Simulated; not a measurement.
# STM images of three layers of honeycomb SnS

Constant-current images of three layers of honeycomb SnS, simulated with PBE-D3(BJ), 18 × 18 k-points in the plane, at a sample bias of −1.5 V and +1.5 V. Heights count from the topmost atom.

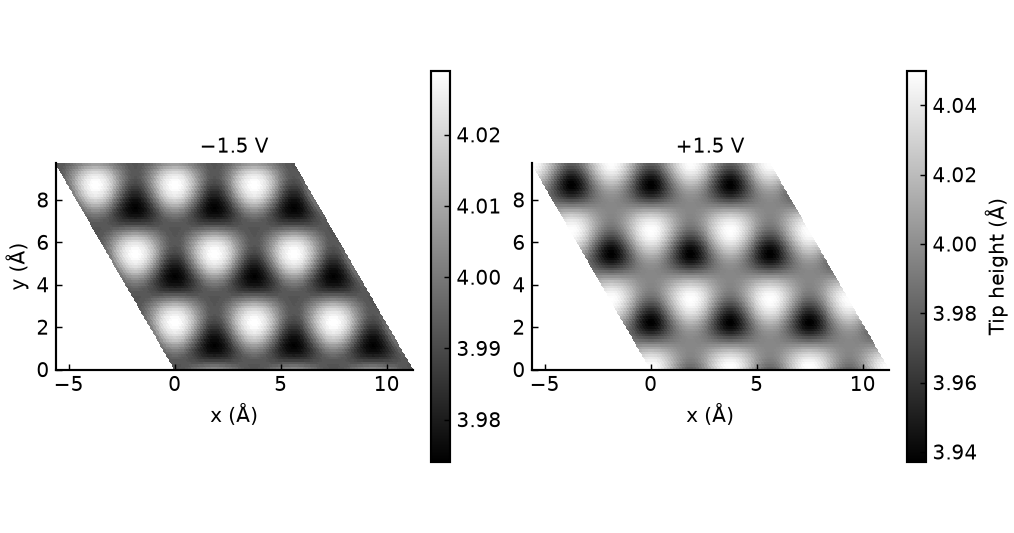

At −1.5 V, where electrons tunnel out of filled states of the sample, the tip stands highest over a Sn atom of the outermost layer, and its height varies by 0.05 Å. At +1.5 V, where electrons tunnel into empty states of the sample, the tip stands highest between the atoms, and its height varies by 0.11 Å. The images rest on the density of states at the tip's centre (Tersoff–Hamann), without a real tip's shape or forces. Whether such a sheet can be made isn't tested here.

Measured cost: 23 s on 4 threads of Intel Xeon Platinum 8259CL at 2.50GHz (Skylake/Cascade Lake), shared host (SCF and DOS, PBE-D3(BJ), SnS, 6 atoms, k-mesh 18×18×1, cutoff 420 eV).
